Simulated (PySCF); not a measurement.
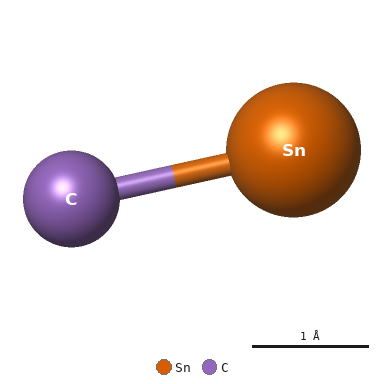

A diatomic species, drawn at its M06-L/def2-SVPD (UKS) bond length. The species has charge −1 and is a spin doublet. Singly occupied orbitals: σ↑. Program: PySCF 2.14.0; Sn def2-SVPD with ECP28, C def2-SVPD; scalar-relativistic core potentials.

Give the equilibrium distance, the harmonic wavenumber and the dissociation energy to ground-configuration atoms with B2PLYP/def2-SVPD (UKS); CCSD/def2-SVPD (ROHF); M06-L/def2-SVPD (UKS); PBE0/def2-SVPD (UKS); TPSSh/def2-SVPD (UKS); r2SCAN/def2-SVPD (UKS).

The species is CSn⁻.

```json
{"level": "B2PLYP/def2-SVPD (UKS)", "r_e (Å)": "1.949", "ω_e (cm⁻¹)": "661", "D_e (eV)": "4.05"}
{"level": "CCSD/def2-SVPD (ROHF)", "r_e (Å)": "1.972", "ω_e (cm⁻¹)": "730", "D_e (eV)": "3.65"}
{"level": "M06-L/def2-SVPD (UKS)", "r_e (Å)": "1.967", "ω_e (cm⁻¹)": "711", "D_e (eV)": "4.38"}
{"level": "PBE0/def2-SVPD (UKS)", "r_e (Å)": "1.970", "ω_e (cm⁻¹)": "653", "D_e (eV)": "4.13"}
{"level": "TPSSh/def2-SVPD (UKS)", "r_e (Å)": "1.966", "ω_e (cm⁻¹)": "675", "D_e (eV)": "4.23"}
{"level": "r2SCAN/def2-SVPD (UKS)", "r_e (Å)": "1.976", "ω_e (cm⁻¹)": "648", "D_e (eV)": "4.25"}
```

The determinant isn't a pure spin state (⟨S²⟩ up to 1.58).
